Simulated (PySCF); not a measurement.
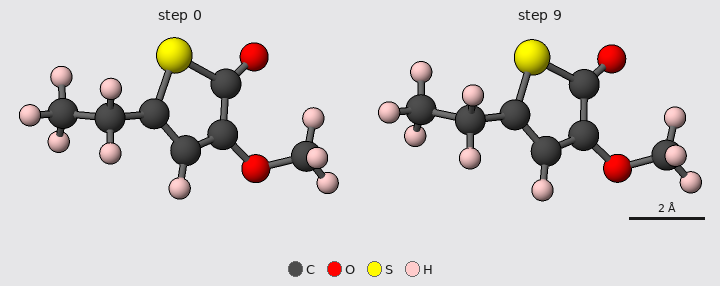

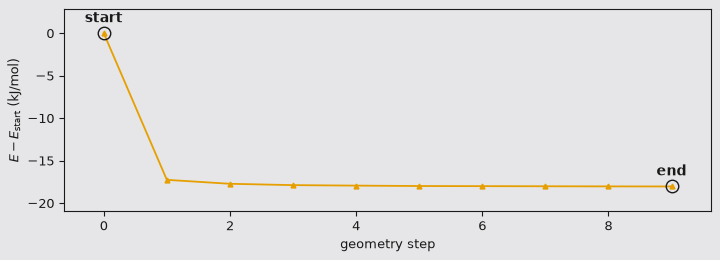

First and last geometry of a relaxation of C7H9O2S (charge −1), with the history of the run. Style: ball-and-stick. Shown at a tilt.

The start comes from GFN2-xTB. Its atoms were then displaced at random by about 0.01 Å.

These are results of PBE0-D3(BJ)/def2-SVP geometry optimisation, gas phase in PySCF 2.14.0, density-fitted response routines, not measurements. 

### Read the history and describe the run.

It converged. The largest moves after the best rigid fit, 0.20 Å, are those of H atoms. Largest moves by element: H 0.20 Å, O 0.19 Å, S 0.14 Å, C 0.12 Å. Near-neighbour distances that change, for instance: C–C 1.376 → 1.416 Å, C–H 1.061 → 1.095 Å, C–C 1.500 → 1.530 Å, C–C 1.398 → 1.372 Å. Among the angles between lasting bonds that change: C–C–H 113.7° → 110.5°, C–C–O 135.8° → 132.6°, O–C–S 119.3° → 122.4°. The energy falls by 18.0 kJ/mol in 9 geometry steps. Cost: 94 s on 1 thread of AMD EPYC 9R45 96-Core Processor (shared host).

Limits of the set-up: the basis has no diffuse functions, which an anion needs.
